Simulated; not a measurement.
# AlGa3Sb4: band-structure calculation

System: AlGa3Sb4 (8 atoms in the cell).
Method: DFT PBE, scalar-relativistic, plane waves, PAW, no spin polarisation.

The structure was made by a generator, so it may or may not be a known phase. Figures and captions count atoms from 1; the log counts them from 0 in places.

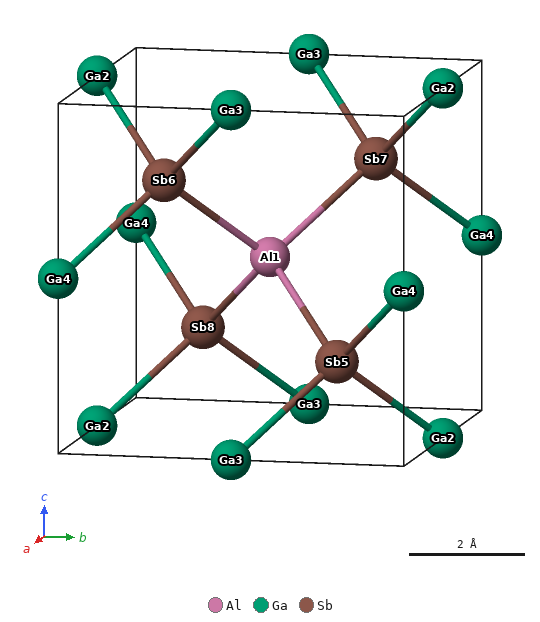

Figure 1. The structure as given in the input (ball-and-stick view of the cell of the calculation, seen slightly off an axis; atoms are numbered from 1 in the order of the input). An atom can appear more than once, as a periodic image. Near neighbours in the periodic cell (some may lie outside the picture): Al has 4 Sb at 2.69 Å; Ga has 4 Sb at 2.69 Å; Sb has 1 Al at 2.69 Å and 3 Ga at 2.69 Å.

Summary:

- outcome: converged
- space group (tolerance 0.01 Å): P-43m (215)
- electrons treated: 102
- free energy: −37825.8360 eV
- Fermi energy: 6.842 eV
- gap on the k-point mesh: 0.06 eV by band count, under the smearing
- pressure: 0.02 GPa
- largest force (length of the vector): 0.002 eV/Å
- hardware: 4 threads of Intel Xeon @ 2.50GHz (Skylake/Cascade Lake), 16 GiB of memory available, shared host
- wall time: 65 s (CPU time 4.3 min)
- peak memory: 1.3 GiB

Input:
```yaml
crystal:
  lattice:
    - [6.216431, 0.0, 0.0]
    - [0.0, 6.216431, 0.0]
    - [0.0, 0.0, 6.216431]
  atoms:
    - { symbol: Al, position: [0.5, 0.5, 0.5] }
    - { symbol: Ga, position: [0.5, 0.0, 0.0] }
    - { symbol: Ga, position: [0.0, 0.5, 0.0] }
    - { symbol: Ga, position: [0.0, 0.0, 0.5] }
    - { symbol: Sb, position: [0.750088, 0.750088, 0.249912] }
    - { symbol: Sb, position: [0.750088, 0.249912, 0.750088] }
    - { symbol: Sb, position: [0.249912, 0.750088, 0.750088] }
    - { symbol: Sb, position: [0.249912, 0.249912, 0.249912] }
basis:
  ecutwfc: 420
kpoints:
  mp_grid: { grid: [6, 6, 6] }
  band_path:
    path:
      - [[0.0, 0.0, 0.0], [0.0, 0.5, 0.0], [0.5, 0.5, 0.0], [0.0, 0.0, 0.0], [0.5, 0.5, 0.5], [0.0, 0.5, 0.0]]
      - [[0.5, 0.5, 0.5], [0.5, 0.5, 0.0]]
    npoints: 14
hamiltonian:
  xc: pbe
scf:
  occupations: { method: gaussian, width: 0.1 }
  n_extra_bands: 20
output:
  forces: true
  stress: true
  eigenvalues: true
  populations: true
  dos: { projected: true, de: 0.02, nscf_kmesh: { grid: [8, 8, 8] } }
  bader: true
```

Run as:
```bash
dft run input.yaml --threads 4 --pin off --max-ram 8192MiB --backend cpu --events-out ev --progress --plain --runs-dir out
```

Output:
```
scf.n_extra_bands = 20 over 51 filled bands (N_el = 102.0): the run solves 71 bands
Engine: dft, x86_64-unknown-linux-gnu
Pseudopotentials: kind: paw
Pseudopotential: Al, paw, valence charge 3, recommended cutoff 420 eV (normal), Al.paw
Pseudopotential: Ga, paw, valence charge 13, recommended cutoff 420 eV (normal), Ga.paw
Pseudopotential: Sb, paw, valence charge 15, recommended cutoff 420 eV (normal), Sb.paw
Functional definition: PBE
  parameter kappa = 0.804
  parameter beta = 0.06672455060314922
  exchange = pbe_x(kappa = kappa, mu = beta*pi^2/3)
  correlation = pbe_c(beta = beta)
Crystal: 8 atoms, lattice volume = 240.228 Å³
Basis set: ecut = 420 eV, 4697 PW (Γ), exchange–correlation on 90×90×90 points (8 copies of the dense FFT grid, shifted against one another)
Bands: 71, of which v1, the nominal top of the filled ones, is band 51 counted from 1 (50 counted from 0)
Symmetry: 24 space group operations
Space group: P-43m (ITA 215), of the structure as read, at distance tolerance 6.2e-5 Å
k-points: 20 of 216 (time reversal used)
Non-local potential: Al, projectors of the file, l = 0: 2, l = 1: 2, l = 2: 1
Non-local potential: Ga, projectors of the file, l = 0: 2, l = 1: 2, l = 2: 3, l = 3: 1
Non-local potential: Sb, projectors of the file, l = 0: 2, l = 1: 2, l = 2: 2, l = 3: 2
PAW form: soft (Blöchl's): semilocal exchange-correlation on the pseudo side does not see the compensation charge
PAW one-centre angular grid: Al, 110 points (default); XC on 64 Gauss nodes
PAW one-centre angular grid: Ga, 590 points (default); XC on 64 Gauss nodes
PAW one-centre angular grid: Sb, 590 points (default); XC on 64 Gauss nodes
Initial density: superposition of atomic densities (neutral atoms: chi_scale 0, normalization atom), corrected by the library's trained network
Initial wavefunctions: pseudopotential atomic-orbital guess
Functional: x = pbe(κ = 0.804, μ = 0.2195149727645171), c = pbe(β = 0.06672455060314922)
SCF iter   1: F=—  HF=-37825.841911 eV  |F-HF|=—  |Δ(HF+E_count)|=         —  Δρ=1.42e-3  dr2=8.40e-3  ethr=1.77e-3  ⟨swp⟩=6.5  Hψ=5939  notcnv=0  defer=41
preconditioner: auto → Resta (q_TF=auto, 2.365 Å⁻¹)  ε∞=2.7  [insulator: Δε(μ)=0.292 eV  Ē_g=14.322 eV  σ=0.100 eV  W_gap=0.59  n_scr=56 (ndim 8)  ℏωp=18.9 eV  f_vac=0.082  D(μ)=0.18/eV (n_scr^D=0)  ε∞_Penn≈2.7]
SCF iter   2: F=—  HF=-37825.836240 eV  |F-HF|=—  |Δ(HF+E_count)|=   5.67e-3  Δρ=8.89e-4  dr2=3.80e-3  ethr=8.24e-6  ⟨swp⟩=2.0  Hψ=2266  notcnv=0  defer=50
SCF iter   3: F=—  HF=-37825.836183 eV  |F-HF|=—  |Δ(HF+E_count)|=   5.70e-5  Δρ=5.02e-4  dr2=5.97e-4  ethr=3.72e-6  ⟨swp⟩=2.0  Hψ=1762  notcnv=0  defer=50
SCF iter   4: F=—  HF=-37825.836078 eV  |F-HF|=—  |Δ(HF+E_count)|=   1.06e-4  Δρ=2.30e-4  dr2=1.42e-4  ethr=5.86e-7  ⟨swp⟩=2.0  Hψ=1762  notcnv=0  defer=50
SCF iter   5: F=—  HF=-37825.836079 eV  |F-HF|=—  |Δ(HF+E_count)|=   9.76e-7  Δρ=8.03e-5  dr2=1.91e-5  ethr=1.39e-7  ⟨swp⟩=2.0  Hψ=2162  notcnv=0  defer=50
SCF iter   6: F=—  HF=-37825.836038 eV  |F-HF|=—  |Δ(HF+E_count)|=   4.07e-5  Δρ=1.73e-5  dr2=9.47e-7  ethr=1.87e-8  ⟨swp⟩=2.0  Hψ=1762  notcnv=0  defer=50
SCF iter   7: F=-37825.836041 eV  HF=-37825.836041 eV  |F-HF|=7.71e-8  |Δ(HF+E_count)|=   2.94e-6  Δρ=3.83e-6  dr2=7.00e-8  ethr=9.80e-11  ⟨swp⟩=13.7  Hψ=7974  notcnv=0
SCF 1 converged in 7 iterations: F = -37825.836041 eV  dr2 = 7.00e-8
  greatest PAW one-centre occupation: 0.995 electrons in one spin orbital (limit 2), on the Sb atom at site 7 (counted from 0), in its partial waves of l = 2
```

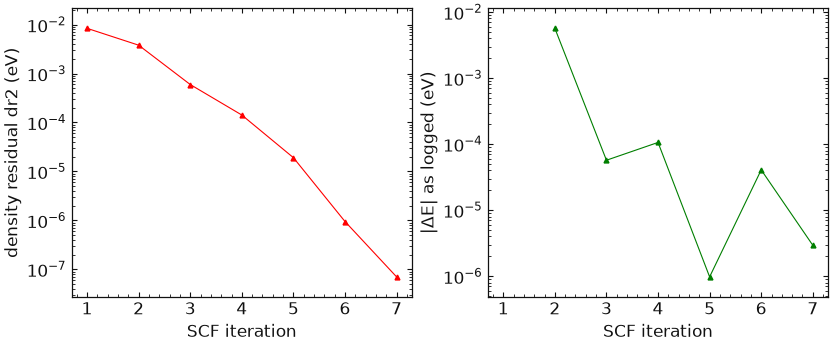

Figure 2. Convergence of the self-consistent field: density residual dr2 and size of the energy change against the SCF iteration. The residual falls at every step.

```
NSCF: frozen V_eff on 86 k-points
NSCF: frozen V_eff on 35 k-points
SCF converged after 7 iterations
Free energy (F): -37825.836041 eV
Harris-Foulkes:  -37825.836041 eV  (|F-HF|=7.71e-8)
Internal energy: -37825.835145 eV  (E = F + TS)
E sigma→0 (E₀):  -37825.835593 eV
Entropy (-TS):   -0.000896 eV (-0.112 meV/atom)
Fermi energy:    6.842100 eV
--- Per-component energies (eV) ---
  E_band       = -1044.525279
  E_kinetic    = 1194.782326
  E_local      = -14297.724909  (includes V_loc(G=0)·N_el)
  E_nonlocal   = 2735.288225
  E_hartree    = 6564.527227
  E_xc         = -797.528016
  E_vxc        = -583.630922  (∫ρ·V_xc dr)
  E_paw        = -24738.988946  (= ΣΔE_a)
  E_vpaw       = -3222.300513  (= ΣTr[D̂ρ^β])
  E_aug_tail   = -0.000362  (compensation charges beyond the density's cutoff)
  E_ewald      = -8486.190691
  E_smearing   = -0.000896  (= −TS)
  E_closure    = 0.000000  (closes the sum)
  Σ components = -37825.836041   (vs F -37825.836041, Δ=0.00e0)
--- Forces (eV/Å), atoms counted from 1 ---
  atom   1  Al     0.00000000    -0.00000000     0.00000000
  atom   2  Ga     0.00000000    -0.00000000    -0.00000000
  atom   3  Ga     0.00000000    -0.00000000     0.00000000
  atom   4  Ga     0.00000000     0.00000000    -0.00000000
  atom   5  Sb     0.00123075     0.00123075    -0.00123075
  atom   6  Sb     0.00123075    -0.00123075     0.00123075
  atom   7  Sb    -0.00123075     0.00123075     0.00123075
  atom   8  Sb    -0.00123075    -0.00123075    -0.00123075
  max |Σ_I F_I| component: 5.07e-17 eV/Å
--- Stress (GPa, compression-positive) ---
        0.020584       0.000000      -0.000000
        0.000000       0.020584      -0.000000
        0.000000      -0.000000       0.020584
  P = ⅓ Tr σ = 0.0206 GPa (0.206 kbar)
--- Band table (eV; the first three rows and the last of 20) ---
  k-point 0: bands = ["-21.7881", "-21.7881", "-21.7849", "-21.7849", "-21.7849", "-21.7814", "-21.7814", "-21.7814", "-21.7705", "-21.7648", "-21.7648", "-21.7648", "-21.7604", "-21.7604", "-21.7604", "-21.7598", "-21.7598", "-21.7569", "-21.7569", "-21.7569", "-8.0947", "-8.0947", "-8.0947", "-8.0609", "-8.0609", "-8.0609", "-8.0470", "-8.0470", "-8.0470", "-8.0362", "-8.0326", "-8.0326", "-8.0250", "-8.0250", "-8.0241", "-4.2209", "-2.0536", "-2.0536", "-2.0536", "0.2660", "0.2660", "0.9495", "4.4431", "4.4431", "4.4431", "4.4569", "4.4569", "4.4569", "6.7731", "6.7731", "6.7731", "6.8283", "7.6855", "7.6855", "8.1173", "8.1173", "8.1173", "8.3079", "9.6491", "9.6491", "9.6491", "12.6981", "15.0895", "15.0895", "15.1897", "15.1897", "15.1897", "15.2606", "15.2606", "15.2606", "16.1997"]
  k-point 1: bands = ["-21.7879", "-21.7877", "-21.7851", "-21.7847", "-21.7847", "-21.7818", "-21.7815", "-21.7815", "-21.7701", "-21.7651", "-21.7648", "-21.7648", "-21.7604", "-21.7603", "-21.7603", "-21.7598", "-21.7596", "-21.7571", "-21.7570", "-21.7570", "-8.0937", "-8.0937", "-8.0935", "-8.0627", "-8.0606", "-8.0606", "-8.0485", "-8.0485", "-8.0472", "-8.0355", "-8.0323", "-8.0318", "-8.0256", "-8.0250", "-8.0244", "-4.1333", "-2.3473", "-2.0454", "-2.0454", "0.2955", "0.5169", "1.1437", "4.2279", "4.2363", "4.3025", "4.3025", "4.5467", "4.5467", "5.5083", "6.4709", "6.4709", "7.7174", "8.0080", "8.1666", "8.3644", "8.5354", "8.5354", "8.7226", "9.4143", "10.0736", "10.0736", "13.1876", "14.0558", "14.3318", "14.3684", "14.3684", "14.5232", "14.5998", "14.5998", "15.2115", "15.5621"]
  k-point 2: bands = ["-21.7873", "-21.7865", "-21.7857", "-21.7842", "-21.7842", "-21.7830", "-21.7819", "-21.7819", "-21.7692", "-21.7661", "-21.7648", "-21.7648", "-21.7603", "-21.7600", "-21.7599", "-21.7599", "-21.7591", "-21.7576", "-21.7575", "-21.7575", "-8.0916", "-8.0916", "-8.0906", "-8.0666", "-8.0596", "-8.0596", "-8.0521", "-8.0521", "-8.0477", "-8.0337", "-8.0317", "-8.0301", "-8.0271", "-8.0258", "-8.0249", "-3.8752", "-2.9101", "-2.0287", "-2.0287", "0.3581", "0.7521", "1.8892", "3.8539", "3.8833", "4.0532", "4.0532", "4.2388", "4.8309", "4.8309", "5.8719", "5.8719", "7.8610", "8.5347", "8.9313", "9.2970", "9.3772", "9.6008", "9.6008", "9.7509", "11.0224", "11.0224", "12.6910", "12.7401", "12.7401", "12.9135", "13.0249", "13.4170", "13.4170", "14.1969", "14.3798", "15.4420"]
  k-point 19: bands = ["-21.7850", "-21.7850", "-21.7850", "-21.7849", "-21.7849", "-21.7849", "-21.7826", "-21.7826", "-21.7676", "-21.7662", "-21.7662", "-21.7662", "-21.7600", "-21.7600", "-21.7590", "-21.7590", "-21.7590", "-21.7576", "-21.7576", "-21.7576", "-8.0917", "-8.0806", "-8.0806", "-8.0806", "-8.0593", "-8.0593", "-8.0593", "-8.0572", "-8.0572", "-8.0280", "-8.0280", "-8.0280", "-8.0267", "-8.0267", "-8.0267", "-2.8089", "-2.8089", "-2.8089", "-2.6114", "0.7235", "0.7235", "0.7235", "1.2990", "5.7146", "5.7146", "5.7146", "5.7592", "5.7592", "5.7884", "5.7884", "5.7884", "7.1266", "7.1266", "7.1266", "7.9421", "10.3705", "10.3705", "10.5354", "10.5354", "10.5354", "10.6201", "10.6201", "10.6201", "13.2842", "13.2842", "13.2842", "13.3753", "15.8037", "15.8037", "15.8037", "16.1178"]
--- Löwdin populations: 8 sites ---
  site symbol       q [e]
     0     Al      3.0071
     1     Ga     13.2734
     2     Ga     13.2734
     3     Ga     13.2734
     4     Sb     14.7497
     5     Sb     14.7497
     6     Sb     14.7497
     7     Sb     14.7497
  spilling = 0.001707 (of n_electrons = 102.000000)
--- Bader charges: 8 sites ---
  site symbol  charge [e]  shift [e]
     0     Al      1.6176     0.0029
     1     Ga      0.3327     0.0005
     2     Ga      0.3327     0.0005
     3     Ga      0.3327     0.0005
     4     Sb     -0.6540     0.0004
     5     Sb     -0.6540     0.0004
     6     Sb     -0.6540     0.0004
     7     Sb     -0.6539     0.0004
  estimated error of the sums over rays = 2.9e-4 e
```

File bader_charges.tsv:
```
# site	symbol	x_ang	y_ang	z_ang	partial_charge_e	electrons	volume_ang3	relative_density_drop	shared_charge_e	partial_wave_shift_e
# quadrature_error_electrons = 2.9e-4
0	Al	3.1082	3.1082	3.1082	1.61761	11.38239	12.12	-	1.61761	0.00289
1	Ga	3.1082	0.0000	0.0000	0.33274	30.66726	22.09	-	0.33274	0.00048
2	Ga	0.0000	3.1082	0.0000	0.33274	30.66726	22.09	-	0.33274	0.00048
3	Ga	0.0000	0.0000	3.1082	0.33273	30.66727	22.09	-	0.33273	0.00048
4	Sb	4.6629	4.6629	1.5536	-0.65396	51.65396	40.46	-	-0.65396	0.00037
5	Sb	4.6629	1.5536	4.6629	-0.65396	51.65396	40.46	-	-0.65396	0.00037
6	Sb	1.5536	4.6629	4.6629	-0.65395	51.65395	40.46	-	-0.65395	0.00037
7	Sb	1.5536	1.5536	1.5536	-0.65395	51.65395	40.46	-	-0.65395	0.00037
```

File populations.tsv:
```
# site	symbol	l	j	q
# orbitals = lowdin
# n_electrons = 102.000000
# spilling = 0.001707
0	Al	0_3S	-	1.035342
0	Al	1_3P	-	1.971751
1	Ga	0_4S	-	1.253386
1	Ga	1_4P	-	2.028743
1	Ga	2_3D	-	9.991249
2	Ga	0_4S	-	1.253386
2	Ga	1_4P	-	2.028743
2	Ga	2_3D	-	9.991249
3	Ga	0_4S	-	1.253386
3	Ga	1_4P	-	2.028743
3	Ga	2_3D	-	9.991249
4	Sb	0_5S	-	1.448459
4	Sb	1_5P	-	3.308553
4	Sb	2_4D	-	9.992663
5	Sb	0_5S	-	1.448459
5	Sb	1_5P	-	3.308553
5	Sb	2_4D	-	9.992663
6	Sb	0_5S	-	1.448459
6	Sb	1_5P	-	3.308553
6	Sb	2_4D	-	9.992663
7	Sb	0_5S	-	1.448459
7	Sb	1_5P	-	3.308553
7	Sb	2_4D	-	9.992663
```

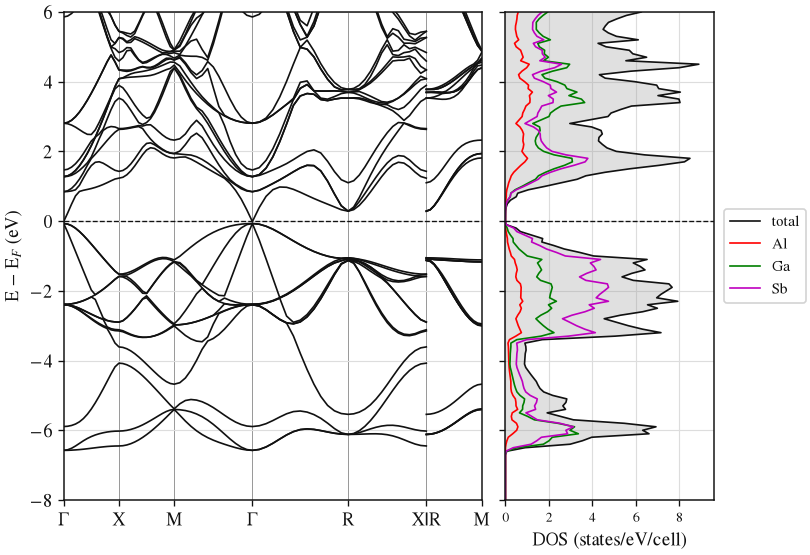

Figure 3. Band structure along Γ–X–M–Γ–R–X|R–M and density of states (projected on Löwdin-orthogonalised atomic shells), with energies from the Fermi level.
